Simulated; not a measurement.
# Simulated STM of W(100)-p(2x2)-K surface alloy, part 3 of 3

What would an STM show on W(100)-p(2x2)-K surface alloy at several biases?

Plane-wave DFT, PBE, built-in PAW (the session's first sound run).

So far, work function, upper face (eV): step 2 (relaxation) 2.69; step 3 (images and spectra) 2.73.

### Step 4. The same run with other settings

Level of this step: plane-wave DFT, PBE, built-in PAW; Tersoff-Hamann images.

A run with a changed input: it repeats the earlier run that gave the images with kpoints.mp_grid.grid from [10, 10, 1] to [3, 3, 1]; its output block differs too.

File input.yaml:

```yaml
crystal:
  lattice:
    - [6.32, 0.0, 0.0]
    - [0.0, 6.32, 0.0]
    - [0.0, 0.0, 24.276]
  atoms:
    - { symbol: W, position: [0.0, 0.0, 0.350140056] }
    - { symbol: W, position: [0.0, 0.5, 0.350140056] }
    - { symbol: W, position: [0.5, 0.0, 0.350140056] }
    - { symbol: W, position: [0.5, 0.5, 0.350140056] }
    - { symbol: W, position: [0.25, 0.25, 0.4152249135] }
    - { symbol: W, position: [0.25, 0.75, 0.4152249135] }
    - { symbol: W, position: [0.75, 0.25, 0.4152249135] }
    - { symbol: W, position: [0.75, 0.75, 0.4152249135] }
    - { symbol: W, position: [0.0, 0.0, 0.4821051302] }
    - { symbol: W, position: [0.0, 0.5, 0.479930759] }
    - { symbol: W, position: [0.5, 0.0, 0.479930759] }
    - { symbol: W, position: [0.5, 0.5, 0.4807038816] }
    - { symbol: W, position: [0.2515724854, 0.2515724854, 0.5479832087] }
    - { symbol: W, position: [0.2515724854, 0.7484275146, 0.5479832087] }
    - { symbol: W, position: [0.7484275146, 0.2515724854, 0.5479832087] }
    - { symbol: W, position: [0.7484275146, 0.7484275146, 0.5479832087] }
    - { symbol: W, position: [0.0, 0.0, 0.6071363805] }
    - { symbol: W, position: [0.0, 0.5, 0.6040836786] }
    - { symbol: W, position: [0.5, 0.0, 0.6040836786] }
    - { symbol: K, position: [0.5, 0.5, 0.6779381608] }
kpoints:
  mp_grid: { grid: [3, 3, 1] }
hamiltonian:
  xc: pbe
scf:
  occupations: { method: fermi_dirac, width: 0.05 }
  convergence: { dr2_threshold: 1.0e-09 }
  n_extra_bands: 38
efield:
  axis: 3
  dipole_correction: true
  ramp_position: 0.97
  ramp_width: 0.06
output:
  band_densities: [{ e_range: [-0.5, 0] }, { e_range: [0, 0.5] }]
  write_potential: true
  write_density: true
  volumetric_format: npy
```

On the command line:

```
$ dft run input.yaml --threads 8 --pin off --max-ram 12288MiB --backend cpu --events-out ev --progress --plain --runs-dir out
```

Numbers of over 12 decimals in the logs are rounded to 6 here.

Log:

```text
[...]
Crystal: 20 atoms, lattice volume = 969.642 Å³
Basis set: ecut = 420 eV, 19021 PW (Γ)
Bands: 176, of which v1, the nominal top of the filled ones, is band 138 counted from 1 (137 counted from 0)
Symmetry: 8 space group operations
[...]
k-points: 3 of 9
[...]
SCF iter   1: F=—  HF=-198830.534112 eV  |F-HF|=—  |Δ(HF+E_count)|=         —  Δρ=6.32e-3  dr2=2.39e0  ethr=1.77e-3  p=0.462 e·Å  D=8.61e-2 V/Å  ΔV_dip=-2.09 eV  dr2_dipole=6.84e-1  V_vac-E_F(+/−)=2.33/4.42 eV  ⟨swp⟩=11.0  Hψ=2621  notcnv=0  defer=24
[...]
SCF iter  12: F=-198830.374878 eV  HF=-198830.374878 eV  |F-HF|=3.78e-10  |Δ(HF+E_count)|=   1.54e-9  Δρ=1.31e-7  dr2=4.82e-10  ethr=1.00e-12  p=0.330 e·Å  D=6.16e-2 V/Å  ΔV_dip=-1.50 eV  dr2_dipole=5.73e-11  V_vac-E_F(+/−)=2.69/4.18 eV  ⟨swp⟩=14.7  Hψ=2000  notcnv=0
SCF 1 converged in 12 iterations: F = -198830.374878 eV  dr2 = 4.82e-10
[...]
SCF converged after 12 iterations
Free energy (F): -198830.374878 eV
[...]
Internal energy: -198830.198782 eV  (E = F + TS)
E sigma→0 (E₀):  -198830.286830 eV
Entropy (-TS):   -0.176096 eV (-8.805 meV/atom)
Fermi energy:    4.960872 eV
Dipole field:    D = 0.061644 V/Å  (p = 0.330326 e·Å, saw-weighted, corrected)
Work function:   Φ+ = 2.6876 eV   Φ− = 4.1841 eV
[...]
--- Band table (eV) ---
  k-point 0: bands = [... 134 lower, 4.8133, 4.8188, 4.9892, 5.0189, 5.1422, 5.1422, 5.1851, 5.7946, ... 34 higher]
  k-point 1: bands = [... 134 lower, 4.7456, 4.7939, 5.0017, 5.1176, 5.1897, 5.2381, 5.2947, 5.5123, ... 34 higher]
  k-point 2: bands = [... 134 lower, 4.6136, 4.6336, 4.7889, 4.8575, 4.9262, 5.0229, 5.0598, 5.0966, ... 34 higher]
--- Band densities, each state counted as filled ---
  window                                       electrons  max residual (eV)  cut levels
  e_range: [-0.5, 0]                           11.111111             2.6e-6           0
  e_range: [0, 0.5]                            10.000000             1.8e-5           0
```

It took 12 s on 8 threads of AMD EPYC 7B13 (Zen 3), shared host; peak memory 2.5 GiB; 86 s of CPU time.

| quantity | this run | earlier run | difference |
| --- | --- | --- | --- |
| work function, upper face (eV) | 2.688 | 2.734 | -0.047 |
| work function, lower face (eV) | 4.184 | 4.206 | -0.022 |
| dipole along the normal (e·Å) | 0.3303 | 0.3248 | 0.0055 |
| decay constant at -0.5 V (Å⁻¹) | 0.8362 | 0.8399 | -0.0038 |
| corrugation at -0.5 V, setpoint from 3 Å (Å) | 0.2312 | 0.2841 | -0.053 |
| decay constant at +0.5 V (Å⁻¹) | 0.8229 | 0.8207 | 0.0022 |
| corrugation at +0.5 V, setpoint from 3 Å (Å) | 0.07333 | 0.1205 | -0.047 |

What moves beyond 0.01 in its unit (for the dipole 0.5 % and 5e-5 e·Å, for corrugations under 0.1 Å a tenth of their size): corrugation at -0.5 V, setpoint from 3 Å (-0.053 Å), corrugation at +0.5 V, setpoint from 3 Å (-0.0472 Å), work function, upper face (-0.0466 eV), dipole along the normal (+0.00548 e·Å) and work function, lower face (-0.0218 eV).

The change shows in the results, which are not taken further.

### Step 5. A changed input: crystal.symmetry = {"detect": false}

Another changed input: it repeats the earlier run that gave the images with crystal.symmetry to detect: false; its output block differs too.

Edit input.yaml of step 4 so:

```diff
@@ -26,4 +26,5 @@
     - { symbol: K, position: [0.5, 0.5, 0.6779381608] }
+  symmetry: { detect: false }
 kpoints:
-  mp_grid: { grid: [3, 3, 1] }
+  mp_grid: { grid: [10, 10, 1] }
 hamiltonian:
```

Log:

```text
[...]
Crystal: 20 atoms, lattice volume = 969.642 Å³
Basis set: ecut = 420 eV, 19021 PW (Γ)
Bands: 176, of which v1, the nominal top of the filled ones, is band 138 counted from 1 (137 counted from 0)
Symmetry: 1 space group operations
k-points: 52 of 100 (time reversal used)
[...]
SCF iter   1: F=—  HF=-198830.587986 eV  |F-HF|=—  |Δ(HF+E_count)|=         —  Δρ=6.09e-3  dr2=2.21e0  ethr=1.77e-3  p=0.462 e·Å  D=8.61e-2 V/Å  ΔV_dip=-2.09 eV  dr2_dipole=6.22e-1  V_vac-E_F(+/−)=2.37/4.46 eV  ⟨swp⟩=9.7  Hψ=43317  notcnv=0  defer=362
[...]
SCF iter  12: F=-198830.443828 eV  HF=-198830.443828 eV  |F-HF|=1.75e-10  |Δ(HF+E_count)|=  3.49e-10  Δρ=1.07e-7  dr2=3.97e-10  ethr=1.00e-12  p=0.325 e·Å  D=6.06e-2 V/Å  ΔV_dip=-1.47 eV  dr2_dipole=1.89e-13  V_vac-E_F(+/−)=2.73/4.21 eV  ⟨swp⟩=15.3  Hψ=33861  notcnv=0
SCF 1 converged in 12 iterations: F = -198830.443828 eV  dr2 = 3.97e-10
[...]
WARN: The input density's exchange-correlation potential varies sharply where the density is thin. Do not read a vacuum level from v_tot or v_xc, or from such a field of the output density. On a cell that repeats whose density bears no net charge and no dipole along the vacuum's axis use v_es (v_loc + v_h of the components); under efield.dipole_correction with no amplitude use v_es + v_field, which holds any external [...]
SCF converged after 12 iterations
Free energy (F): -198830.443828 eV
[...]
Internal energy: -198830.249388 eV  (E = F + TS)
E sigma→0 (E₀):  -198830.346608 eV
Entropy (-TS):   -0.194440 eV (-9.722 meV/atom)
Fermi energy:    4.920431 eV
Dipole field:    D = 0.060622 V/Å  (p = 0.324847 e·Å, saw-weighted, corrected)
Work function:   Φ+ = 2.7341 eV   Φ− = 4.2058 eV
[...]
--- Band table (eV; the first three rows and the last of 52) ---
  k-point 0: bands = [... 134 lower, 4.8215, 4.8238, 4.9851, 5.0241, 5.1525, 5.1525, 5.1897, 5.7982, ... 34 higher]
  k-point 1: bands = [... 134 lower, 4.7734, 4.8393, 4.9775, 5.0601, 5.0948, 5.2834, 5.2915, 5.6633, ... 34 higher]
  k-point 2: bands = [... 134 lower, 4.7793, 4.8288, 4.9428, 4.9801, 5.1687, 5.2659, 5.4359, 5.5774, ... 34 higher]
  k-point 51: bands = [... 134 lower, 4.6440, 4.7306, 4.7477, 4.7477, 4.7507, 4.8764, 4.8764, 4.8794, ... 34 higher]
--- Band densities, each state counted as filled ---
  window                                       electrons  max residual (eV)  cut levels
  e_range: [-0.5, 0]                           11.520000             2.9e-6           0
  e_range: [0, 0.5]                             8.560000             3.2e-5           0
```

Run time: 2.4 min. Hardware: 8 threads; peak memory 9.4 GiB.

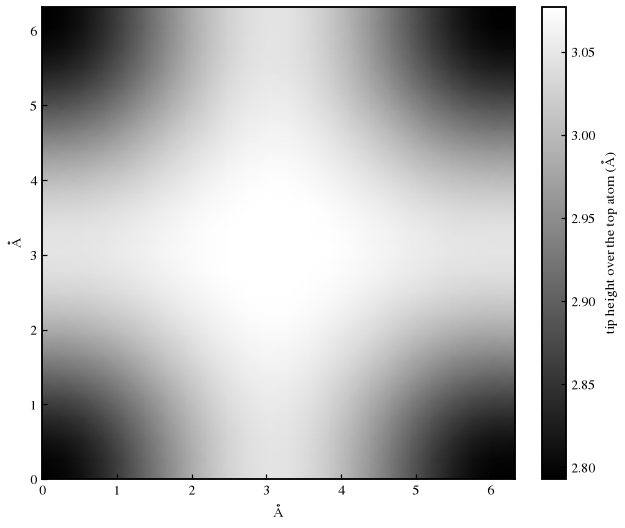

Tip height over the top atom over a1 and a2. Constant current at the density 1.911e-04 e/Å^3, sample bias -0.5 V. The cell is repeated, with its origin at the lower left corner.

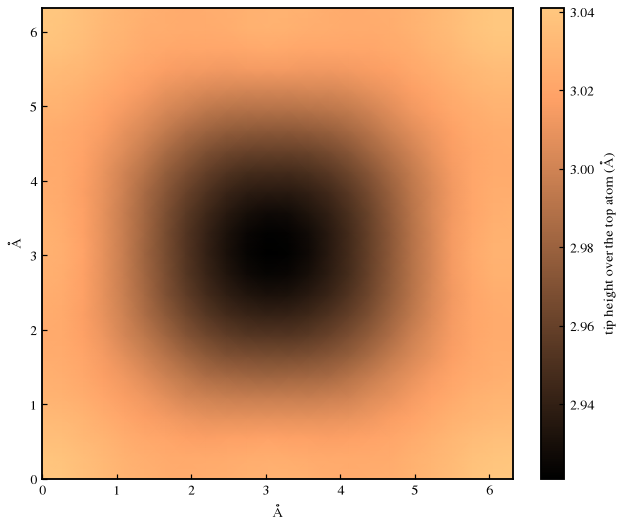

Tip height over the top atom over a1 and a2. Constant current at the density 1.161e-04 e/Å^3, sample bias +0.5 V. The cell is repeated, with its origin at the lower left corner.

| quantity | this run | earlier run | difference |
| --- | --- | --- | --- |
| work function, upper face (eV) | 2.734 | 2.734 | -1.6e-7 |
| work function, lower face (eV) | 4.206 | 4.206 | 3.5e-7 |
| dipole along the normal (e·Å) | 0.3248 | 0.3248 | 1.1e-7 |
| decay constant at -0.5 V (Å⁻¹) | 0.8399 | 0.8399 | -3.0e-8 |
| corrugation at -0.5 V, setpoint from 3 Å (Å) | 0.2841 | 0.2841 | 5.0e-8 |
| decay constant at +0.5 V (Å⁻¹) | 0.8207 | 0.8207 | -6.2e-8 |
| corrugation at +0.5 V, setpoint from 3 Å (Å) | 0.1205 | 0.1205 | 6.5e-9 |

Nothing in the table moves by 0.01 in its unit (for the dipole 0.5 % and 5e-5 e·Å).

### Step 6. Outcome

```json
{"work function": "2.73 eV", "filled states, sample bias -0.1 V, setpoint the mean density at 3 Å": "corrugation 0.31 Å, highest over W", "filled states, sample bias -0.1 V, setpoint the mean density at 5 Å": "corrugation 0.17 Å, highest over K", "filled states, sample bias -0.5 V, setpoint the mean density at 3 Å": "corrugation 0.28 Å, highest over K", "filled states, sample bias -0.5 V, setpoint the mean density at 5 Å": "corrugation 0.18 Å, highest over K", "filled states, sample bias -1 V, setpoint the mean density at 3 Å": "corrugation 0.29 Å, highest over K", "filled states, sample bias -1 V, setpoint the mean density at 5 Å": "corrugation 0.19 Å, highest over K", "empty states, sample bias +0.1 V, setpoint the mean density at 3 Å": "corrugation 0.36 Å, highest 1.5 Å off the nearest upper atom (W)", "empty states, sample bias +0.1 V, setpoint the mean density at 5 Å": "corrugation 0.24 Å, highest over W", "empty states, sample bias +0.5 V, setpoint the mean density at 3 Å": "corrugation 0.12 Å, highest over W", "empty states, sample bias +0.5 V, setpoint the mean density at 5 Å": "corrugation 0.14 Å, highest over W", "empty states, sample bias +1 V, setpoint the mean density at 3 Å": "corrugation 0.14 Å, highest over W", "empty states, sample bias +1 V, setpoint the mean density at 5 Å": "corrugation 0.068 Å, highest over W"}
```

The bright spots lie over W or, by bias and height, over K in the filled states and over a site between the upper atoms or, by bias and height, over W in the empty states, with corrugations from 0.068 to 0.36 Å. Between 3 and 5 Å the density falls as exp(−2κz) with κ from 0.80 to 0.85 Å⁻¹, so the current drops by a factor of 5.0 to 5.5 per ångström. Windows of 0.1 eV or less hold few states of the mesh, so their images are sensitive to sampling. The Tersoff-Hamann model takes an s-wave tip and leaves out forces between tip and sample. The in-plane cell was held at the value typed in, not relaxed. Spin-orbit coupling is left out, which matters for the bands of elements this heavy.

[Logs are printed without paths, hosts, clocks, repeated set-up lines and the standing remarks that a program may print on its own settings, such as how far it seeks lower states.]

[Hosts, paths, dates, database ids (printed as entryN), source tags and the programs' standing remarks are cut or masked in the printed files.]
